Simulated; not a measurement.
Single-point calculation, with input and output: PtCS2

- system: PtCS2 (slab, 4 atoms in the cell)
- method: DFT, PBE, dispersion d3bj, plane waves, PAW, PAW set soft_1, spin-polarised

Figures and captions count atoms from 1; the log counts them from 0 in places.

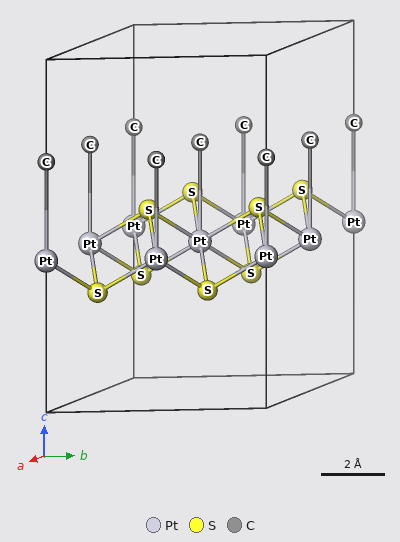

Fig. 1: The structure as given in the input (ball-and-stick view of the 2 × 2 repeat of the cell, with the vacuum cut short, seen slightly off an axis). An atom can appear more than once, as a periodic image.

**Input**
```yaml
crystal:
  lattice:
    - [3.5413046828, 0.0, 0.0]
    - [-1.7706523414, 3.0668598179, 0.0]
    - [0.0, 0.0, 19.4838786624]
  atoms:
    - { symbol: Pt, position: [0.0, 0.0, 0.2690398263] }
    - { symbol: S, position: [0.3333333333, 0.6666666667, 0.3327817205] }
    - { symbol: S, position: [0.6666666667, 0.3333333333, 0.2052979322] }
    - { symbol: C, position: [1.0, 0.0, 0.433890952], spin: 2.0 }
  symmetry: { detect: false }
kpoints:
  mp_grid: { grid: [9, 9, 1] }
hamiltonian:
  xc: pbe
  pseudopotentials: { kind: paw, paw: { folder: soft_1 } }
  dispersion: d3bj
scf:
  occupations: { method: gaussian, width: 0.05 }
output:
  forces: true
  eigenvalues: true
magnetization:
  spin_polarized: true
efield:
  axis: 3
  dipole_correction: true
  ramp_width: 0.04
```

Launch command:
```bash
dft run input.yaml --threads 1 --pin off --max-ram 3072MiB --backend cpu --events-out ev --progress --plain --runs-dir out
```

**Output**
```
Engine: dft, x86_64-unknown-linux-gnu
Pseudopotentials: kind: paw
Pseudopotential: Pt, paw, valence charge 18, recommended cutoff 420 eV (normal), [file]
Pseudopotential: S, paw, valence charge 6, recommended cutoff 420 eV (normal), [file]
Pseudopotential: C, paw, valence charge 4, recommended cutoff 420 eV (normal), [file]
Functional definition: PBE
  parameter kappa = 0.804
  parameter beta = 0.06672455060314922
  exchange = pbe_x(kappa = kappa, mu = beta*pi^2/3)
  correlation = pbe_c(beta = beta)
Crystal: 4 atoms, lattice volume = 211.608 Å³
Basis set: ecut = 420 eV, 4091 PW (Γ), exchange–correlation on 48×48×270 points (8 copies of the dense FFT grid, shifted against one another)
Bands: 22, of which v1, the nominal top of the filled ones, is band 17 counted from 1 (16 counted from 0)
Symmetry: 1 space group operations
k-points: 41 of 81 (time reversal used)
Non-local potential: Pt, projectors of the file, l = 0: 3, l = 1: 2, l = 2: 2, l = 3: 1
Non-local potential: S, projectors of the file, l = 0: 2, l = 1: 2, l = 2: 1
Non-local potential: C, projectors of the file, l = 0: 2, l = 1: 2, l = 2: 1
PAW form: soft (Blöchl's): semilocal exchange-correlation on the pseudo side does not see the compensation charge
PAW one-centre angular grid: Pt, 590 points (default); XC on 64 Gauss nodes
PAW one-centre angular grid: S, 110 points (default); XC on 64 Gauss nodes
PAW one-centre angular grid: C, 110 points (default); XC on 64 Gauss nodes
Starting moments: Σ|m| = 2 μB on 1 of 4 sites
Initial wavefunctions: pseudopotential atomic-orbital guess
Functional: x = pbe(κ = 0.804, μ = 0.2195149727645171), c = pbe(β = 0.06672455060314922)
SCF iter   1: F=—  HF=-14575.812948 eV  |F-HF|=—  |Δ(HF+E_count)|=         —  Δρ=2.68e-2 (↑2.58e-2 ↓2.68e-2)  dr2=8.79e0  dr2_m=7.73e-3  M=2.000 μB ∫|m|=2.028 μB  β_m=1.00  ethr=3.10e-3  p=0.000 e·Å  D=6.25e-6 V/Å  ΔV_dip=-0.00 eV  dr2_dipole=2.22e-1  V_vac-E_F(+/−)=5.34/5.34 eV  ⟨swp⟩=11.8  Hψ=12693  notcnv=0
Mixer restart at iter 1: flushing history
efield: sawtooth ramp at fractional position 0.7996 (placed from the atoms, in the widest stretch of the axis that holds none; the zero of the levels goes with the place), width 0.0400; the density the first Hamiltonian is built on has a dipole p = 0.000 e·Å; the dipole correction subtracts the counter field D = 6.25e-6 V/Å, which shifts the + side's vacuum level by -0.00 eV against the − side's; the planar-averaged density in the ramp window peaks in size at 4.4e-6 e/Å³
preconditioner: auto → LDOS  [metal: Δε(μ)=0.046 eV  Ē_g=7.870 eV  σ=0.050 eV  W_gap=0.45  n_scr=12 (ndim 8)  ℏωp=13.0 eV  f_vac=0.609  D(μ)=5.04/eV (n_scr^D=30)]
spin=Collinear: LDOS preconditioning applied to the charge; magnetization (m = ρ↑ − ρ↓) channel mixes plain (no charge-response kernel on spin).
SCF iter   2: F=—  HF=-14575.107894 eV  |F-HF|=—  |Δ(HF+E_count)|=   7.05e-1  Δρ=1.73e-2 (↑1.62e-2 ↓1.73e-2)  dr2=4.05e0  dr2_m=1.90e-3  M=2.000 μB ∫|m|=2.037 μB  β_m=1.00  ethr=3.10e-3  p=0.009 e·Å  D=8.00e-3 V/Å  ΔV_dip=-0.16 eV  dr2_dipole=1.86e-1  V_vac-E_F(+/−)=5.36/5.52 eV  ⟨swp⟩=2.4  Hψ=3356  notcnv=0  defer=45  κ⁻¹=1.0e0(r=1)
preconditioner: auto → none  [insulator: Δε(μ)=0.066 eV  Ē_g=7.837 eV  σ=0.050 eV  W_gap=0.55  n_scr=12 (ndim 8)  ℏωp=13.0 eV  f_vac=0.611  D(μ)=4.57/eV (n_scr^D=12)  ε∞_Penn≈3.8]
density mixer auto → broyden: gapped, with few screened modes (density of states about μ 1.10 of a free-electron gas's, 12 screened modes)
SCF iter   3: F=—  HF=-14574.818175 eV  |F-HF|=—  |Δ(HF+E_count)|=         —  Δρ=1.40e-2 (↑1.40e-2 ↓6.58e-3)  dr2=4.47e0  dr2_m=6.66e-2  M=1.803 μB ∫|m|=1.827 μB  β_m=1.00  ethr=3.10e-3  p=-0.137 e·Å  D=-1.17e-1 V/Å  ΔV_dip=2.28 eV  dr2_dipole=1.40e0  V_vac-E_F(+/−)=6.59/4.30 eV  ⟨swp⟩=4.1  Hψ=4245  notcnv=0  defer=45
Mixer restart at iter 3: flushing history
SCF iter   4: F=—  HF=-14578.628638 eV  |F-HF|=—  |Δ(HF+E_count)|=    3.81e0  Δρ=3.48e-2 (↑3.48e-2 ↓2.62e-2)  dr2=9.84e1  dr2_m=9.27e-2  M=2.018 μB ∫|m|=2.023 μB  β_m=1.00  ethr=3.10e-3  p=0.406 e·Å  D=3.47e-1 V/Å  ΔV_dip=-6.77 eV  dr2_dipole=3.56e1  V_vac-E_F(+/−)=1.92/8.69 eV  ⟨swp⟩=5.5  Hψ=5406  notcnv=0  defer=59  κ⁻¹=1.0e0(r=1)
SCF iter   5: F=—  HF=-14574.574464 eV  |F-HF|=—  |Δ(HF+E_count)|=    4.05e0  Δρ=4.20e-3 (↑3.31e-3 ↓4.20e-3)  dr2=1.74e-1  dr2_m=7.34e-3  M=1.990 μB ∫|m|=2.006 μB  β_m=1.00  ethr=3.10e-3  p=-0.065 e·Å  D=-5.53e-2 V/Å  ΔV_dip=1.08 eV  dr2_dipole=4.34e-2  V_vac-E_F(+/−)=6.10/5.02 eV  ⟨swp⟩=4.3  Hψ=4626  notcnv=0  defer=41  κ⁻¹=4.0e-4(r=2)
SCF iter   6: F=—  HF=-14574.572663 eV  |F-HF|=—  |Δ(HF+E_count)|=   1.80e-3  Δρ=2.79e-3 (↑2.28e-3 ↓2.79e-3)  dr2=4.61e-2  dr2_m=2.57e-3  M=2.000 μB ∫|m|=2.026 μB  β_m=1.00  ethr=5.13e-4  p=-0.051 e·Å  D=-4.36e-2 V/Å  ΔV_dip=0.85 eV  dr2_dipole=1.02e-2  V_vac-E_F(+/−)=6.10/5.25 eV  ⟨swp⟩=2.1  Hψ=2979  notcnv=0  defer=45  κ⁻¹=5.3e-5(r=3)
SCF iter   7: F=—  HF=-14574.577993 eV  |F-HF|=—  |Δ(HF+E_count)|=   5.33e-3  Δρ=1.36e-3 (↑1.18e-3 ↓1.36e-3)  dr2=6.30e-3  dr2_m=4.60e-4  M=2.000 μB ∫|m|=2.043 μB  β_m=1.00  ethr=1.36e-4  p=-0.042 e·Å  D=-3.60e-2 V/Å  ΔV_dip=0.70 eV  dr2_dipole=9.55e-5  V_vac-E_F(+/−)=6.06/5.36 eV  ⟨swp⟩=2.1  Hψ=2468  notcnv=0  defer=45  κ⁻¹=2.9e-5(r=4)
SCF iter   8: F=—  HF=-14574.580433 eV  |F-HF|=—  |Δ(HF+E_count)|=   2.44e-3  Δρ=7.29e-4 (↑7.13e-4 ↓7.29e-4)  dr2=2.44e-3  dr2_m=2.28e-4  M=2.000 μB ∫|m|=2.049 μB  β_m=1.00  ethr=1.85e-5  p=-0.040 e·Å  D=-3.40e-2 V/Å  ΔV_dip=0.66 eV  dr2_dipole=2.25e-4  V_vac-E_F(+/−)=6.07/5.40 eV  ⟨swp⟩=2.1  Hψ=2785  notcnv=0  defer=45  κ⁻¹=1.0e-5(r=5)
SCF iter   9: F=—  HF=-14574.581775 eV  |F-HF|=—  |Δ(HF+E_count)|=         —  Δρ=7.31e-4 (↑7.31e-4 ↓3.54e-4)  dr2=1.11e-3  dr2_m=2.21e-4  M=2.000 μB ∫|m|=2.055 μB  β_m=1.00  ethr=7.17e-6  p=-0.039 e·Å  D=-3.37e-2 V/Å  ΔV_dip=0.66 eV  dr2_dipole=7.62e-5  V_vac-E_F(+/−)=6.04/5.38 eV  ⟨swp⟩=2.1  Hψ=2701  notcnv=0  defer=45  κ⁻¹=1.0e-5(r=5)
SCF iter  10: F=—  HF=-14574.581841 eV  |F-HF|=—  |Δ(HF+E_count)|=   6.55e-5  Δρ=5.60e-4 (↑5.60e-4 ↓2.88e-4)  dr2=6.13e-4  dr2_m=6.74e-5  M=2.000 μB ∫|m|=2.054 μB  β_m=1.00  ethr=3.27e-6  p=-0.040 e·Å  D=-3.38e-2 V/Å  ΔV_dip=0.66 eV  dr2_dipole=4.85e-6  V_vac-E_F(+/−)=6.03/5.37 eV  ⟨swp⟩=1.8  Hψ=1969  notcnv=0  defer=45  κ⁻¹=1.6e-7(r=6)
SCF iter  11: F=—  HF=-14574.581705 eV  |F-HF|=—  |Δ(HF+E_count)|=   1.36e-4  Δρ=2.18e-4 (↑1.30e-4 ↓2.18e-4)  dr2=8.90e-5  dr2_m=1.48e-5  M=2.000 μB ∫|m|=2.052 μB  β_m=1.00  ethr=1.80e-6  p=-0.038 e·Å  D=-3.29e-2 V/Å  ΔV_dip=0.64 eV  dr2_dipole=1.59e-6  V_vac-E_F(+/−)=6.01/5.37 eV  ⟨swp⟩=2.0  Hψ=2647  notcnv=0  defer=45  κ⁻¹=6.4e-8(r=7)
SCF iter  12: F=—  HF=-14574.581837 eV  |F-HF|=—  |Δ(HF+E_count)|=   1.32e-4  Δρ=1.39e-4 (↑1.39e-4 ↓7.45e-5)  dr2=1.67e-5  dr2_m=1.66e-5  M=2.000 μB ∫|m|=2.051 μB  β_m=1.00  ethr=2.62e-7  p=-0.038 e·Å  D=-3.23e-2 V/Å  ΔV_dip=0.63 eV  dr2_dipole=3.59e-8  V_vac-E_F(+/−)=6.00/5.37 eV  ⟨swp⟩=2.0  Hψ=2703  notcnv=0  defer=45  κ⁻¹=1.1e-8(r=8)
SCF iter  13: F=—  HF=-14574.581889 eV  |F-HF|=—  |Δ(HF+E_count)|=   5.16e-5  Δρ=4.39e-5 (↑4.39e-5 ↓3.02e-5)  dr2=4.44e-6  dr2_m=1.16e-6  M=2.000 μB ∫|m|=2.050 μB  β_m=1.00  ethr=4.90e-8  p=-0.038 e·Å  D=-3.24e-2 V/Å  ΔV_dip=0.63 eV  dr2_dipole=3.63e-7  V_vac-E_F(+/−)=6.01/5.37 eV  ⟨swp⟩=2.4  Hψ=2884  notcnv=0  defer=45  κ⁻¹=8.5e-9(r=8)
SCF iter  14: F=—  HF=-14574.581897 eV  |F-HF|=—  |Δ(HF+E_count)|=   8.05e-6  Δρ=1.32e-5 (↑1.32e-5 ↓1.32e-5)  dr2=6.38e-7  dr2_m=2.71e-8  M=2.000 μB ∫|m|=2.049 μB  β_m=1.00  ethr=1.31e-8  p=-0.038 e·Å  D=-3.24e-2 V/Å  ΔV_dip=0.63 eV  dr2_dipole=2.09e-8  V_vac-E_F(+/−)=6.01/5.38 eV  ⟨swp⟩=2.0  Hψ=2710  notcnv=0  defer=45  κ⁻¹=3.4e-6(r=8)
SCF iter  15: F=—  HF=-14574.581898 eV  |F-HF|=—  |Δ(HF+E_count)|=   1.67e-6  Δρ=5.01e-6 (↑5.01e-6 ↓4.85e-6)  dr2=7.31e-8  dr2_m=5.38e-9  M=2.000 μB ∫|m|=2.049 μB  β_m=1.00  ethr=1.88e-9  p=-0.038 e·Å  D=-3.24e-2 V/Å  ΔV_dip=0.63 eV  dr2_dipole=3.40e-9  V_vac-E_F(+/−)=6.01/5.38 eV  ⟨swp⟩=2.0  Hψ=2834  notcnv=0  defer=45  κ⁻¹=3.8e-6(r=8)
SCF iter  16: F=-14574.581899 eV  HF=-14574.581899 eV  |F-HF|=2.22e-8  |Δ(HF+E_count)|=   9.76e-8  Δρ=2.46e-6 (↑2.28e-6 ↓2.46e-6)  dr2=1.96e-8  dr2_m=2.12e-9  M=2.000 μB ∫|m|=2.049 μB  ethr=2.15e-10  p=-0.038 e·Å  D=-3.24e-2 V/Å  ΔV_dip=0.63 eV  dr2_dipole=6.17e-10  V_vac-E_F(+/−)=6.01/5.38 eV  ⟨swp⟩=9.4  Hψ=8521  notcnv=0
SCF 1 converged in 16 iterations: F = -14574.581899 eV  dr2 = 1.96e-8
  greatest PAW one-centre occupation: 1.000 electrons in one spin orbital (limit 2), on the Pt atom at site 0 (counted from 0), in its partial waves of l = 0
```

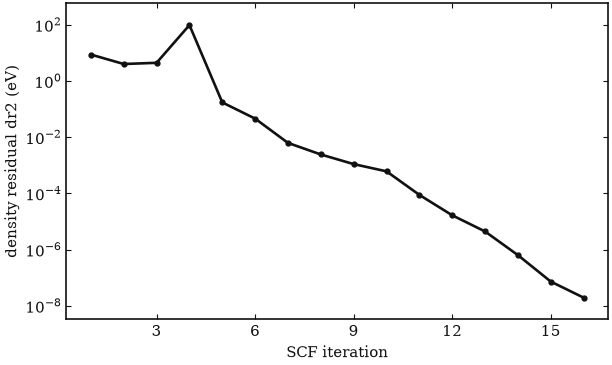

Fig. 2: Convergence of the self-consistent field: density residual dr2 against the SCF iteration. The residual comes down, with one marked jump up, by a factor of about 20, at step 4.

```
this state was not tested for a lower state beside it, because the mixer in use, unlike msr1, does not test its closes by its own steps (another_mixer; see scf.mixing.algorithm and scf.lower_state_search)
SCF converged after 16 iterations
Magnetization: 2.0000 μB (18.0000 up, 16.0000 down)
Absolute magnetization: 2.0497 μB (∫|ρ↑−ρ↓|, with the PAW one-centre terms)
Spin contamination: 0.0365 ħ² per cell (⟨S²⟩ above its minimum at these occupations)
Per-site moments (μB) at R_I (Å): [(0.12293345167786505, 0.9867887144056253), (-0.012082657997548958, 0.9867887148228781), (0.07148285552434405, 0.9867887144056253), (1.45353903640244, 1.171178933027)]
Free energy (F): -14574.581899 eV
Harris-Foulkes:  -14574.581899 eV  (|F-HF|=2.22e-8)
Internal energy: -14574.577289 eV  (E = F + TS)
E sigma→0 (E₀):  -14574.579594 eV
Entropy (-TS):   -0.004609 eV (-1.152 meV/atom)
Fermi energy:    -0.795905 eV
Dipole field:    D = -0.032384 V/Å  (p = -0.037870 e·Å, saw-weighted, corrected)
Work function:   Φ+ = 6.0063 eV   Φ− = 5.3753 eV
Levels:          The Fermi level and band energies are counted from a zero that moves with the ramp; work functions are not
--- Per-component energies (eV) ---
  E_band       = -692.289312
  E_kinetic    = 876.007866
  E_local      = -21020.255276  (includes V_loc(G=0)·N_el)
  E_nonlocal   = 299.855338
  E_hartree    = 9991.058742
  E_xc         = -451.084909
  E_vxc        = -486.548599  (∫ρ·V_xc dr)
  E_paw        = -10799.124021  (= ΣΔE_a)
  E_vpaw       = -342.794565  (= ΣTr[D̂ρ^β])
  E_aug_tail   = 0.001112  (compensation charges beyond the density's cutoff)
  E_efield     = 0.000613  (sawtooth field / dipole correction)
  E_vefield    = -0.667245  (∫n·V_field dr)
  E_ewald      = 6530.026219
  E_disp       = -1.062973  (pairwise vdW)
  E_smearing   = -0.004609  (= −TS)
  E_closure    = -0.000000  (closes the sum)
  Σ components = -14574.581899   (vs F -14574.581899, Δ=0.00e0)
--- Forces (eV/Å), atoms counted from 1 ---
  atom   1  Pt     0.00000333    -0.00000240    -0.18220557
  atom   2  S     -0.00001668     0.00001001     0.57130568
  atom   3  S     -0.00000070     0.00000023    -0.05207173
  atom   4  C      0.00000970    -0.00000518    -0.33706820
  max |Σ_I F_I| component: 3.98e-5 eV/Å
--- Band table (eV; the first three rows and the last of 82) ---
  k-point 0 ↑: bands = ["-100.3316", "-54.4988", "-54.4988", "-54.4168", "-16.0173", "-13.9026", "-10.3450", "-7.4024", "-7.4024", "-6.9173", "-4.6869", "-4.6869", "-2.8048", "-2.6306", "-2.2269", "-2.2269", "-0.6406", "-0.3297", "-0.3296", "1.3834", "1.3834", "3.8888"]
  k-point 1 ↑: bands = ["-100.3316", "-54.5014", "-54.4994", "-54.4165", "-15.8624", "-13.9158", "-10.3100", "-7.3675", "-7.3090", "-6.7931", "-4.9530", "-4.8154", "-3.3184", "-2.6071", "-2.1646", "-1.9728", "-0.9041", "-0.3815", "-0.2263", "0.8676", "1.2249", "4.1624"]
  k-point 2 ↑: bands = ["-100.3315", "-54.5080", "-54.5011", "-54.4156", "-15.4333", "-13.9545", "-10.2005", "-7.2466", "-7.0890", "-6.5246", "-5.7362", "-4.9902", "-3.8971", "-2.4847", "-2.2549", "-2.0830", "-1.3328", "-0.5411", "-0.5139", "0.6167", "1.0493", "4.6344"]
  k-point 40 ↓: bands = ["-100.2534", "-54.4292", "-54.4163", "-54.3091", "-14.5004", "-13.9285", "-8.0636", "-7.5178", "-6.8306", "-6.0416", "-5.3848", "-4.9997", "-3.8315", "-3.6308", "-3.1284", "-2.4220", "0.0352", "0.5089", "0.8666", "1.7308", "1.9174", "4.4419"]
```

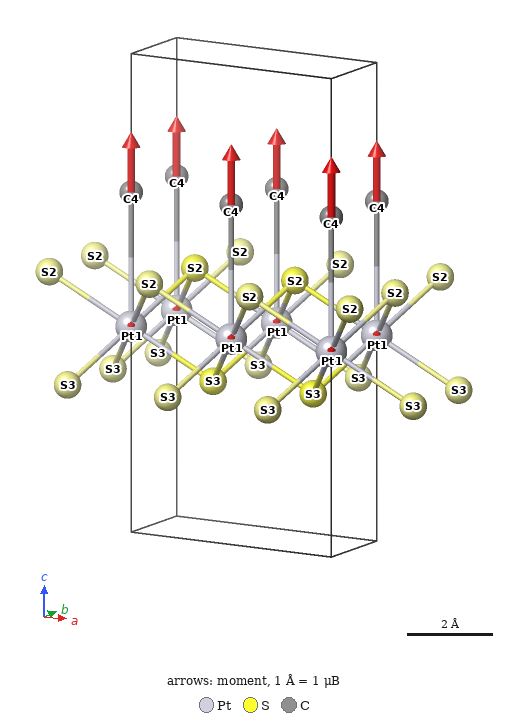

Fig. 3: Magnetic moments of the sites as red arrows (ball-and-stick view of the 2 × 1 repeat of the cell, with the vacuum cut short, seen slightly off an axis; neighbours outside the cell are drawn fainter; atoms are numbered from 1 in the order of the input); small moments hardly show. The run is collinear, so the axis drawn is arbitrary. Site moments: C4 (1.45 μB); Pt1 (0.12 μB); S3 (0.07 μB). They are counted near the atoms and needn't add up to the moment of the cell.

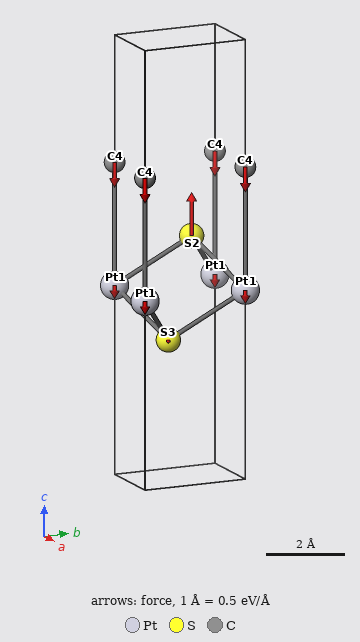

Fig. 4: Forces on the atoms as red arrows (ball-and-stick view of the cell of the calculation, with the vacuum cut short, seen slightly off an axis; atoms are numbered from 1 in the order of the input). The largest act on S2 (0.57 eV/Å); C4 (0.34 eV/Å); Pt1 (0.18 eV/Å). The geometry is not a stationary point of this energy.

**Results in brief**

- outcome: converged
- electrons treated: 34
- free energy: −14574.5819 eV
- Fermi energy: −0.796 eV
- gap on the k-point mesh: none (metallic)
- net moment of the cell: 2.00 μB
- integrated absolute moment: 2.05 μB
- largest force (length of the vector): 0.571 eV/Å
- hardware: 1 thread of Intel Xeon @ 2.50GHz (Skylake/Cascade Lake), 32 GiB of memory available, shared host
- wall time: 49 s
- peak memory: 0.63 GiB

**Notes**

Settings chosen away from the usual ones: crystal.symmetry set to {"detect": false}; basis.ecutwfc removed. Warnings of the run: the state was not tested for a lower one. Spin–orbit coupling is left out, which matters for Pt.
